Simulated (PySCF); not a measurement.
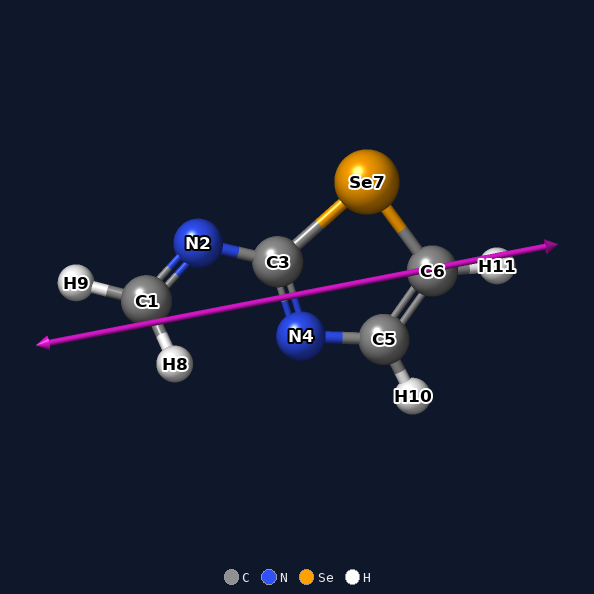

The double arrow shows the direction of the transition dipole to excited singlet state 1 (its length means nothing). Geometry: a distorted geometry made from a computed GFN2-xTB structure, not a minimum. Level of theory: TDDFT CAM-B3LYP/def2-SVPD, vertical, gas phase, core orbitals frozen in the response (PySCF 2.14.0).

**How is the transition polarised?**

Close to the long direction C1···C6.

**Where does the transition lie, and how strong is it?**

3.59 eV (345 nm), oscillator strength 0.12, mainly HOMO → LUMO (weight 0.73); transition dipole 2.93 D.

Timing: the TDDFT CAM-B3LYP/def2-SVPD run behind this (11 atoms in its input) took 36 s of wall time on one thread (processor not recorded).
